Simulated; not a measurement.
# BClFH3SSi: molecular dynamics

The plan is to follow the molecule's vibrations and see whether its bonds hold. The start is relaxed first. Runs: 250 steps of 0.5 fs under a Nosé-Hoover thermostat at 300 K; 250 steps of 1 fs under a Langevin thermostat at 1000 K. SMILES of the start: FB(Cl)S[SiH3].

Program: an electronic-structure code. Level of theory: RKS B3LYP-D4/STO-3G. These are calculated values, not measurements.

### 1 Starting point

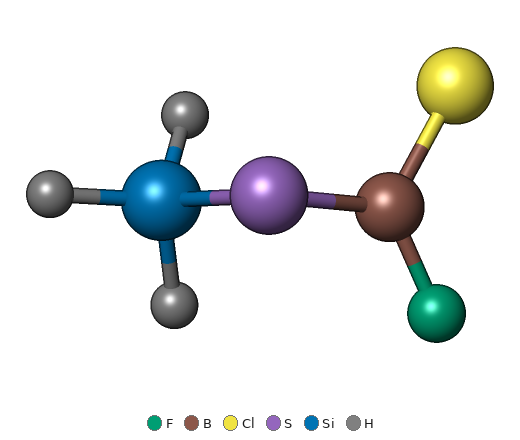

Start, viewed from a chosen angle; fluorine teal, boron brown, chlorine yellow, sulfur purple, silicon blue, hydrogen grey.

Coordinates:

```xyz
8

F     1.5157   -1.2893    1.6232
B     0.8829   -1.3275    0.2904
Cl   -0.1411   -2.7986   -0.2026
S     1.2511    0.0709   -0.9537
Si   -0.5690    1.1225   -0.3245
H    -0.4450    1.4877    1.1167
H    -1.7372    0.2956   -0.5048
H    -0.6654    2.3816   -1.1005
```

### 2 Preparing the start

Contents of input.yaml:

```yaml
crystal:
  periodic: [false, false, false]
  atoms:
    - { symbol: F, position_ang: [1.5157, -1.2893, 1.6232] }
    - { symbol: B, position_ang: [0.8829, -1.3275, 0.2904] }
    - { symbol: Cl, position_ang: [-0.1411, -2.7986, -0.2026] }
    - { symbol: S, position_ang: [1.2511, 0.0709, -0.9537] }
    - { symbol: Si, position_ang: [-0.569, 1.1225, -0.3245] }
    - { symbol: H, position_ang: [-0.445, 1.4877, 1.1167] }
    - { symbol: H, position_ang: [-1.7372, 0.2956, -0.5048] }
    - { symbol: H, position_ang: [-0.6654, 2.3816, -1.1005] }
basis:
  gaussian: { orbitals: STO-3G }
hamiltonian:
  xc: b3lyp
  dispersion: d4
relax:
  f_tol: 0.02
  max_steps: 40
scf:
  lower_state_search: "off"
```

The run is started by

```sh
> dft run input.yaml --threads 1 --pin off --max-ram 2048MiB --backend cpu --events-out ev --progress --plain --runs-dir out
```

The program printed, cut to the lines that bear on the results:

```text
Warning: RAYON_NUM_THREADS=1 ignored (pool sized by the plan → 1); use --threads N
[...]
Functional definition: B3LYP
[...]
527 factors; integrals over basis functions are off by at most 1.5e-5 eV
[...]
mean field -34285.31246051 eV, -1259.9619935044 hartree, gradient 7.9e-6 eV, S^2 0.000000; 0 other end points of the search recorded, 0 dependent functions left out
[...]
reference -34285.31264097 eV, -1259.9620001360 hartree; 32, 32 occupied and 8, 8 virtual orbitals, 527 factors
relax step   1: F+E_penalty+E_count = -34285.69097859 eV  Δ(F+E_penalty+E_count) = +0.000e0 eV  max|allowed force component| = 5.288e0 eV/Å  Δτ_max = 0.0000 Å  (13 SCF iters, accepted)
[...]
relax step   4: F+E_penalty+E_count = -34286.54427841 eV  Δ(F+E_penalty+E_count) = -1.271e-1 eV  max|allowed force component| = 1.124e0 eV/Å  Δτ_max = 0.2000 Å  (23 SCF iters, accepted)
[...]
relax step   7: F+E_penalty+E_count = -34286.80752860 eV  Δ(F+E_penalty+E_count) = -7.757e-2 eV  max|allowed force component| = 8.455e-1 eV/Å  Δτ_max = 0.1957 Å  (23 SCF iters, accepted)
[...]
relax step  10: F+E_penalty+E_count = -34287.01279800 eV  Δ(F+E_penalty+E_count) = -4.439e-2 eV  max|allowed force component| = 3.227e-1 eV/Å  Δτ_max = 0.2000 Å  (16 SCF iters, accepted)
[...]
relax step  13: F+E_penalty+E_count = -34287.04057520 eV  Δ(F+E_penalty+E_count) = -1.695e-3 eV  max|allowed force component| = 2.985e-2 eV/Å  Δτ_max = 0.0330 Å  (18 SCF iters, accepted)
[...]
relax step  14: F+E_penalty+E_count = -34287.04069854 eV  Δ(F+E_penalty+E_count) = -1.233e-4 eV  max|allowed force component| = 1.327e-2 eV/Å  Δτ_max = 0.0136 Å  (19 SCF iters, accepted)
Total energy: -34287.04087237 eV, -1260.0255114686 hartree
Atom 0 at     2.123673    -2.113660     0.586754 Å, force     0.005860    -0.003927     0.000934 eV/Å
Atom 1 at     1.109180    -1.299069     0.389694 Å, force    -0.013269     0.006802    -0.001105 eV/Å
Atom 2 at    -0.537479    -1.913434     0.935374 Å, force     0.005847     0.010228    -0.004304 eV/Å
Atom 3 at     1.333732     0.291365    -0.358350 Å, force    -0.002147    -0.006870     0.002634 eV/Å
Atom 4 at    -0.667046     1.087725    -0.384560 Å, force     0.008343     0.004724    -0.003508 eV/Å
Atom 5 at    -1.185363     1.233914     0.955737 Å, force    -0.001595    -0.005895    -0.001278 eV/Å
Atom 6 at    -1.543691     0.265431    -1.185576 Å, force    -0.000135    -0.002035     0.004030 eV/Å
Atom 7 at    -0.541008     2.390628    -0.994874 Å, force    -0.002904    -0.003027     0.002597 eV/Å
Dipole moment:     0.124884     0.354862    -0.179206 e Å
Checks for a lower state left out: stability, starts, cluster_reference, orbital_swaps, neighbouring_geometries, increment
```

Wall time 29 s (1 thread of Arm Neoverse V2, shared host); peak memory 0.17 GiB.

Step by step:

```tsv
step	energy from step 1 (eV)	largest force component (eV/Å)
1	0.0000	5.2882
2	-0.5897	2.7978
3	-0.7262	2.2785
4	-0.8533	1.1240
5	-0.9549	0.2397
6	-1.0390	0.6480
7	-1.1165	0.8455
8	-1.1567	1.0562
9	-1.2774	0.3117
10	-1.3218	0.3227
11	-1.3438	0.1579
12	-1.3479	0.1155
13	-1.3496	0.0298
14	-1.3497	0.0133
```

Step 1 is the start.

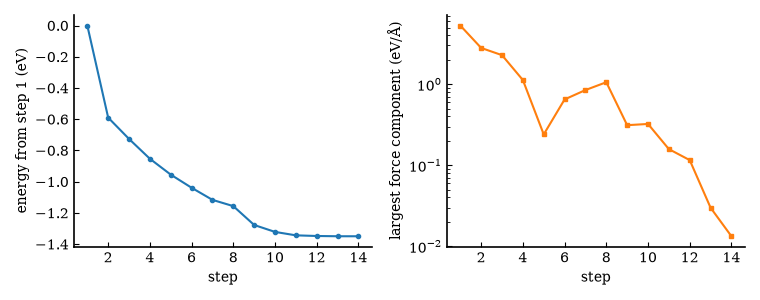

How energy and force went from step to step.

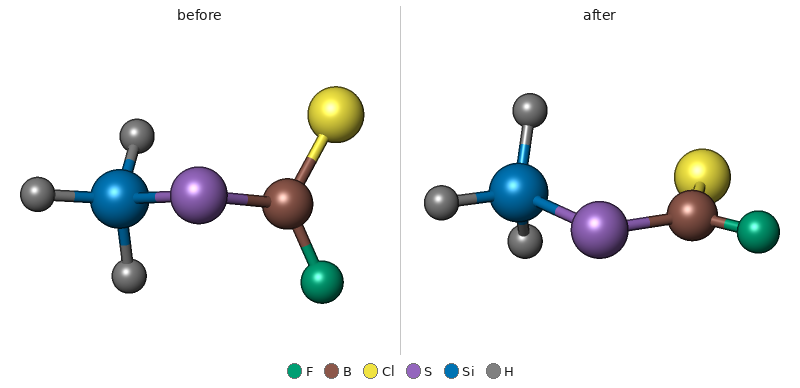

Before and after, at one scale.

After: Bond lengths: F1–B2 1.316 Å, B2–Cl3 1.840 Å, B2–S4 1.772 Å, S4–Si5 2.154 Å, Si5–H6 1.444 Å, Si5–H7 1.444 Å, Si5–H8 1.444 Å. Angles: F1–B2–Cl3 116.0°, F1–B2–S4 121.4°, Cl3–B2–S4 122.6°, B2–S4–Si5 102.7°, S4–Si5–H6 111.1°, S4–Si5–H7 111.1°, S4–Si5–H8 104.9°, H6–Si5–H7 110.8°, H6–Si5–H8 109.4°, H7–Si5–H8 109.4°.

### 3 Run 1

250 steps of 0.5 fs under a Nosé-Hoover thermostat at 300 K, from the relaxed start.

Contents of input.yaml:

```yaml
crystal:
  periodic: [false, false, false]
  atoms:
    - { symbol: F, position_ang: [2.123673, -2.11366, 0.586754] }
    - { symbol: B, position_ang: [1.10918, -1.299069, 0.389694] }
    - { symbol: Cl, position_ang: [-0.537479, -1.913434, 0.935374] }
    - { symbol: S, position_ang: [1.333732, 0.291365, -0.35835] }
    - { symbol: Si, position_ang: [-0.667046, 1.087725, -0.38456] }
    - { symbol: H, position_ang: [-1.185363, 1.233914, 0.955737] }
    - { symbol: H, position_ang: [-1.543691, 0.265431, -1.185576] }
    - { symbol: H, position_ang: [-0.541008, 2.390628, -0.994874] }
basis:
  gaussian: { orbitals: STO-3G }
hamiltonian:
  xc: b3lyp
  dispersion: d4
md:
  timestep: 0.5
  n_steps: 250
  ensemble: nvt_nose_hoover
  temperature: 300.0
  initial_velocities: maxwell_boltzmann
  seed: 888392
  nose_hoover: { tau: 300.0, chain_length: 1 }
scf:
  lower_state_search: "off"
```

The run is started by

```sh
> dft run input.yaml --threads 1 --pin off --max-ram 2048MiB --backend cpu --events-out ev --progress --plain --runs-dir out
```

The program printed, cut to the lines that bear on the results:

```text
Warning: RAYON_NUM_THREADS=1 ignored (pool sized by the plan → 1); use --threads N
[...]
Functional definition: B3LYP
[...]
531 factors; integrals over basis functions are off by at most 1.1e-5 eV
[...]
mean field -34286.64377629 eV, -1260.0109184567 hartree, gradient 1.0e-6 eV, S^2 0.000000; 0 other end points of the search recorded, 0 dependent functions left out
[...]
reference -34286.64395147 eV, -1260.0109248946 hartree; 32, 32 occupied and 8, 8 virtual orbitals, 531 factors
md step     0: t =     0.00 fs  T =   300.0 K  F+E_penalty+E_count = -34287.04068151 eV  E_kin = 0.232668 eV  conserved = -34286.80801351 eV  (12 SCF iters)
[...]
md step    17: t =     8.50 fs  T =   151.4 K  F+E_penalty+E_count = -34286.92486410 eV  E_kin = 0.117433 eV  conserved = -34286.80745188 eV  (13 SCF iters, 3 dispersion substeps)
[...]
md step    34: t =    17.00 fs  T =   137.2 K  F+E_penalty+E_count = -34286.91397365 eV  E_kin = 0.106389 eV  conserved = -34286.80769946 eV  (12 SCF iters, 3 dispersion substeps)
[...]
md step    51: t =    25.50 fs  T =   102.7 K  F+E_penalty+E_count = -34286.88719819 eV  E_kin = 0.079626 eV  conserved = -34286.80782232 eV  (13 SCF iters, 3 dispersion substeps)
[...]
md step    68: t =    34.00 fs  T =    83.2 K  F+E_penalty+E_count = -34286.87157091 eV  E_kin = 0.064562 eV  conserved = -34286.80747932 eV  (12 SCF iters, 3 dispersion substeps)
md step    69: t =    34.50 fs  T =    80.6 K  F+E_penalty+E_count = -34286.86953103 eV  E_kin = 0.062535 eV  conserved = -34286.80747957 eV  (12 SCF iters, 3 dispersion substeps)
```

### 4 More of the same log: dynamics from the start

The log, continued, cut to the lines that bear on the results:

```text
md step    70: t =    35.00 fs  T =    81.8 K  F+E_penalty+E_count = -34286.87045101 eV  E_kin = 0.063427 eV  conserved = -34286.80751911 eV  (12 SCF iters, 3 dispersion substeps)
[...]
md step    92: t =    46.00 fs  T =   202.3 K  F+E_penalty+E_count = -34286.96341515 eV  E_kin = 0.156912 eV  conserved = -34286.80757781 eV  (13 SCF iters, 3 dispersion substeps)
[...]
md step   114: t =    57.00 fs  T =   196.0 K  F+E_penalty+E_count = -34286.95774776 eV  E_kin = 0.151995 eV  conserved = -34286.80778557 eV  (13 SCF iters, 3 dispersion substeps)
[...]
md step   136: t =    68.00 fs  T =   139.8 K  F+E_penalty+E_count = -34286.91333457 eV  E_kin = 0.108455 eV  conserved = -34286.80782970 eV  (13 SCF iters, 3 dispersion substeps)
[...]
md step   158: t =    79.00 fs  T =    97.3 K  F+E_penalty+E_count = -34286.87930895 eV  E_kin = 0.075433 eV  conserved = -34286.80762808 eV  (13 SCF iters, 3 dispersion substeps)
md step   159: t =    79.50 fs  T =    95.9 K  F+E_penalty+E_count = -34286.87830259 eV  E_kin = 0.074393 eV  conserved = -34286.80769463 eV  (13 SCF iters, 3 dispersion substeps)
md step   160: t =    80.00 fs  T =    94.1 K  F+E_penalty+E_count = -34286.87691324 eV  E_kin = 0.072982 eV  conserved = -34286.80774815 eV  (13 SCF iters, 3 dispersion substeps)
```

### 5 The log goes on: dynamics from the start

Output, continued, cut to the lines that bear on the results:

```text
md step   161: t =    80.50 fs  T =    90.7 K  F+E_penalty+E_count = -34286.87429613 eV  E_kin = 0.070375 eV  conserved = -34286.80777027 eV  (13 SCF iters, 3 dispersion substeps)
[...]
md step   180: t =    90.00 fs  T =   161.7 K  F+E_penalty+E_count = -34286.92840681 eV  E_kin = 0.125425 eV  conserved = -34286.80757639 eV  (13 SCF iters, 3 dispersion substeps)
[...]
md step   199: t =    99.50 fs  T =   205.7 K  F+E_penalty+E_count = -34286.96127303 eV  E_kin = 0.159553 eV  conserved = -34286.80778882 eV  (13 SCF iters, 3 dispersion substeps)
[...]
md step   218: t =   109.00 fs  T =   212.0 K  F+E_penalty+E_count = -34286.96411495 eV  E_kin = 0.164380 eV  conserved = -34286.80759885 eV  (13 SCF iters, 3 dispersion substeps)
[...]
Total energy: -34286.91360015 eV, -1260.0208343008 hartree
Atom 0 at     2.142688    -2.166255     0.622128 Å, force     0.639264    -0.083567    -0.072880 eV/Å
Atom 1 at     1.153731    -1.345179     0.402761 Å, force    -1.110203     0.813169    -0.172521 eV/Å
Atom 2 at    -0.500844    -1.920603     0.924829 Å, force    -0.443518    -0.322479     0.213915 eV/Å
Atom 3 at     1.277003     0.261038    -0.344560 Å, force     0.910422     0.124831    -0.290223 eV/Å
Atom 4 at    -0.679929     1.172821    -0.413415 Å, force     0.035595    -0.232189     0.884587 eV/Å
Atom 5 at    -1.128440     1.356953     0.978349 Å, force    -0.050038    -0.121007    -0.741004 eV/Å
Atom 6 at    -1.573745     0.396504    -1.234977 Å, force    -0.180995    -0.118152     0.122698 eV/Å
Atom 7 at    -0.529156     2.468028    -1.038732 Å, force     0.199474    -0.060607     0.055428 eV/Å
Dipole moment:     0.109466     0.364352    -0.184707 e Å
Checks for a lower state left out: stability, starts, cluster_reference, orbital_swaps, neighbouring_geometries, increment
```

Run time: 4.9 min. Hardware: 1 thread of Arm Neoverse V2, shared host; peak memory 0.09 GiB.

### 6 Frames and traces

The trajectory, every 18 steps (energies from step 0):

```tsv
time (fs)	T (K)	potential energy change (meV/atom)	conserved energy change (meV/atom)
0.0	300	0.0	0.00
9.0	147	14.9	0.07
18.0	141	15.4	0.02
27.0	84	21.1	0.06
36.0	92	20.3	0.04
45.0	211	8.8	0.03
54.0	180	11.9	0.05
63.0	178	12.2	0.02
72.0	96	20.2	0.07
81.0	85	21.3	0.03
90.0	162	14.0	0.05
99.0	201	10.3	0.03
108.0	219	8.8	0.04
117.0	196	11.3	0.04
125.0	150	15.9	0.03
```

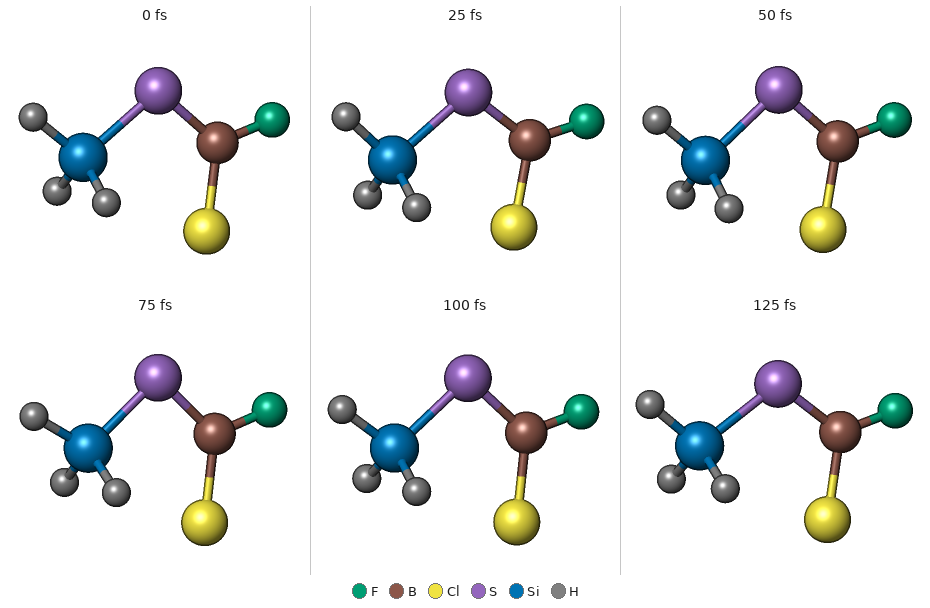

Six frames of the run, seen from a chosen angle. Sticks join atoms within a bonding distance in each frame.

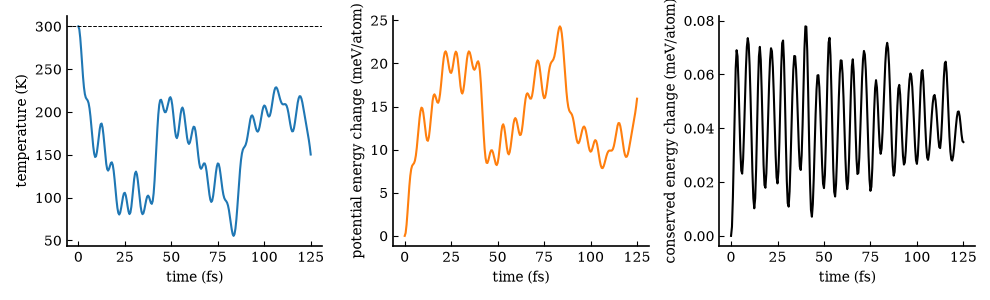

Traces against time; each panel has its own scale. The dashed line is the set temperature.

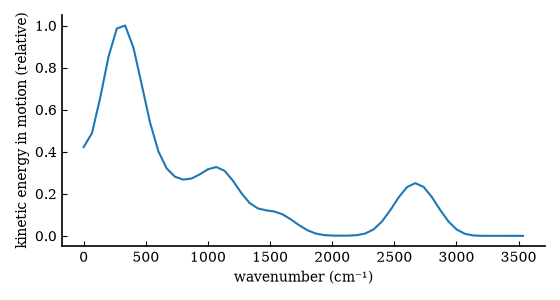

Power spectrum of the mass-weighted velocities; a run of 125 fs resolves no finer than about 530 cm⁻¹.

Maxima of the velocity power spectrum (cm⁻¹, relative height; resolution about 530 cm⁻¹): 330 (100), 1070 (33), 2670 (25).

### 7 Snapshots as a file

Extended XYZ, with forces in eV/Å:

```xyz
8
time_fs=15.5 T=133 dE=0.1300
F     2.130   -2.180    0.619    0.805   -0.234   -0.023
B     1.172   -1.330    0.398   -1.017    0.964   -0.307
Cl   -0.504   -1.851    0.900   -0.533   -0.443    0.315
S     1.308    0.277   -0.356    0.437   -0.113    0.168
Si   -0.705    1.081   -0.368    0.763   -0.188    0.676
H    -1.329    1.289    0.922    0.199   -0.121    0.030
H    -1.534    0.305   -1.200   -0.619   -0.548   -0.562
H    -0.475    2.340   -0.978   -0.035    0.683   -0.296
8
time_fs=31.0 T=130 dE=0.1320
F     2.151   -2.205    0.632   -0.612    1.027   -0.359
B     1.175   -1.325    0.392    0.238   -0.456    0.161
Cl   -0.506   -1.817    0.885   -0.593   -0.697    0.390
S     1.311    0.268   -0.350    0.530    0.445   -0.409
Si   -0.720    1.067   -0.366    0.432   -0.392    0.077
H    -1.164    1.148    1.000   -0.202    0.079    0.062
H    -1.617    0.280   -1.186    0.088    0.014    0.084
H    -0.624    2.396   -0.924    0.119   -0.022   -0.006
8
time_fs=47.0 T=200 dE=0.0794
F     2.147   -2.153    0.614   -0.767    0.643   -0.194
B     1.142   -1.308    0.385    0.565   -0.396    0.131
Cl   -0.543   -1.827    0.894   -0.044   -0.439    0.189
S     1.348    0.280   -0.365   -0.209    0.174   -0.062
Si   -0.699    1.028   -0.346   -0.256    0.119   -0.611
H    -1.221    1.124    0.999    0.107    0.024   -0.023
H    -1.612    0.192   -1.163    0.655    0.564    0.390
H    -0.603    2.389   -0.905   -0.051   -0.690    0.180
8
time_fs=62.5 T=182 dE=0.0939
F     2.108   -2.074    0.586    0.832   -1.058    0.331
B     1.113   -1.276    0.378   -0.912    0.579   -0.115
Cl   -0.579   -1.864    0.915    0.589    0.063   -0.109
S     1.375    0.299   -0.384   -0.251   -0.079    0.272
Si   -0.654    0.991   -0.328   -0.120    0.685   -0.315
H    -1.210    1.146    1.012    0.179   -0.135   -0.332
H    -1.442    0.162   -1.203   -0.222   -0.095    0.123
H    -0.562    2.288   -0.961   -0.095    0.040    0.144
8
time_fs=78.0 T=104 dE=0.1565
F     2.084   -2.048    0.579    0.283   -0.652    0.258
B     1.062   -1.258    0.383    0.245    0.219   -0.169
Cl   -0.585   -1.900    0.931    0.383    0.134   -0.121
S     1.385    0.319   -0.389   -0.106   -0.422    0.087
Si   -0.622    0.995   -0.348   -0.297    0.369    1.012
H    -1.048    1.032    1.030   -0.054    0.168   -0.002
H    -1.485    0.122   -1.043   -0.498   -0.443   -0.669
H    -0.679    2.309   -0.877    0.044    0.627   -0.396
8
time_fs=94.0 T=194 dE=0.0875
F     2.082   -2.087    0.598   -0.481    0.462   -0.136
B     1.073   -1.246    0.374    0.845   -1.208    0.403
Cl   -0.564   -1.926    0.938    0.252    0.434   -0.229
S     1.383    0.316   -0.388   -0.608    0.026    0.018
Si   -0.649    1.042   -0.358    0.053    0.298   -0.913
H    -1.057    1.179    1.002   -0.329   -0.039    0.405
H    -1.522    0.208   -1.175    0.172    0.093    0.367
H    -0.630    2.354   -0.971    0.097   -0.065    0.085
8
time_fs=109.5 T=210 dE=0.0783
F     2.102   -2.141    0.620    0.236    0.186   -0.152
B     1.115   -1.304    0.389   -0.046    0.254   -0.080
Cl   -0.527   -1.927    0.932   -0.198    0.122   -0.004
S     1.341    0.298   -0.378   -0.407   -0.418    0.471
Si   -0.674    1.115   -0.377   -0.225   -0.156   -0.740
H    -1.310    1.305    0.917    0.399   -0.016   -0.057
H    -1.564    0.241   -1.170    0.518    0.566    0.281
H    -0.468    2.413   -1.036   -0.277   -0.538    0.281
8
time_fs=125.0 T=150 dE=0.1273
F     2.143   -2.166    0.622    0.639   -0.084   -0.073
B     1.154   -1.345    0.403   -1.110    0.813   -0.172
Cl   -0.501   -1.921    0.925   -0.444   -0.323    0.214
S     1.277    0.261   -0.345    0.910    0.125   -0.290
Si   -0.680    1.173   -0.413    0.036   -0.232    0.885
H    -1.128    1.357    0.978   -0.050   -0.121   -0.741
H    -1.574    0.397   -1.235   -0.181   -0.118    0.123
H    -0.529    2.468   -1.039    0.200   -0.061    0.055
```

Reading of run 1. Against a set 300 K the second half averages 162 K with a spread of 46 K; 14 meV/atom has gone into potential energy, and a thermostat that acts over some 300 fs has not made it up in 125 fs. The conserved energy strays from its start by at most 0.08 meV/atom, 0.5 % of the mean kinetic energy, which is good for a step of 0.5 fs. The bonds all hold.

### 8 Run 2

250 steps of 1 fs under a Langevin thermostat at 1000 K, from the relaxed start.

Changes to input.yaml since step 3:

```diff
@@ -17,9 +17,9 @@
 md:
-  timestep: 0.5
+  timestep: 1.0
   n_steps: 250
-  ensemble: nvt_nose_hoover
-  temperature: 300.0
+  ensemble: nvt_langevin
+  temperature: 1000.0
   initial_velocities: maxwell_boltzmann
-  seed: 888392
-  nose_hoover: { tau: 300.0, chain_length: 1 }
+  seed: 539754
+  friction: 0.005
 scf:
```

The run is started by

```sh
> dft run input.yaml --threads 1 --pin off --max-ram 2048MiB --backend cpu --events-out ev --progress --plain --runs-dir out
```

The program printed, cut to the lines that bear on the results:

```text
Warning: RAYON_NUM_THREADS=1 ignored (pool sized by the plan → 1); use --threads N
[...]
Functional definition: B3LYP
[...]
531 factors; integrals over basis functions are off by at most 1.1e-5 eV
[...]
mean field -34286.64377629 eV, -1260.0109184567 hartree, gradient 1.0e-6 eV, S^2 0.000000; 0 other end points of the search recorded, 0 dependent functions left out
[...]
reference -34286.64395147 eV, -1260.0109248946 hartree; 32, 32 occupied and 8, 8 virtual orbitals, 531 factors
md step     0: t =     0.00 fs  T =   875.0 K  F+E_penalty+E_count = -34287.04068151 eV  E_kin = 0.904820 eV  (12 SCF iters)
[...]
md step    18: t =    18.00 fs  T =   786.6 K  F+E_penalty+E_count = -34286.72929716 eV  E_kin = 0.813410 eV  (19 SCF iters, 5 dispersion substeps)
[...]
md step    36: t =    36.00 fs  T =   609.1 K  F+E_penalty+E_count = -34286.60560144 eV  E_kin = 0.629905 eV  (18 SCF iters, 5 dispersion substeps)
[...]
md step    54: t =    54.00 fs  T =   722.5 K  F+E_penalty+E_count = -34286.69857075 eV  E_kin = 0.747096 eV  (18 SCF iters, 5 dispersion substeps)
[...]
md step    71: t =    71.00 fs  T =   592.5 K  F+E_penalty+E_count = -34286.47262412 eV  E_kin = 0.612661 eV  (18 SCF iters, 5 dispersion substeps)
md step    72: t =    72.00 fs  T =   744.6 K  F+E_penalty+E_count = -34286.56453742 eV  E_kin = 0.770003 eV  (18 SCF iters, 5 dispersion substeps)
```

### 9 More of the same log: dynamics from the start

The log, continued, cut to the lines that bear on the results:

```text
md step    73: t =    73.00 fs  T =   865.6 K  F+E_penalty+E_count = -34286.71723904 eV  E_kin = 0.895050 eV  (18 SCF iters, 5 dispersion substeps)
[...]
md step    97: t =    97.00 fs  T =   521.0 K  F+E_penalty+E_count = -34286.43241585 eV  E_kin = 0.538803 eV  (18 SCF iters, 5 dispersion substeps)
[...]
md step   121: t =   121.00 fs  T =   440.7 K  F+E_penalty+E_count = -34286.58802232 eV  E_kin = 0.455684 eV  (18 SCF iters, 5 dispersion substeps)
[...]
md step   145: t =   145.00 fs  T =   554.1 K  F+E_penalty+E_count = -34286.57965482 eV  E_kin = 0.572937 eV  (17 SCF iters, 5 dispersion substeps)
[...]
md step   169: t =   169.00 fs  T =   743.0 K  F+E_penalty+E_count = -34286.49847768 eV  E_kin = 0.768301 eV  (17 SCF iters, 5 dispersion substeps)
md step   170: t =   170.00 fs  T =   738.7 K  F+E_penalty+E_count = -34286.48638375 eV  E_kin = 0.763876 eV  (17 SCF iters, 5 dispersion substeps)
```

(Part 1 of 2 ends here.)
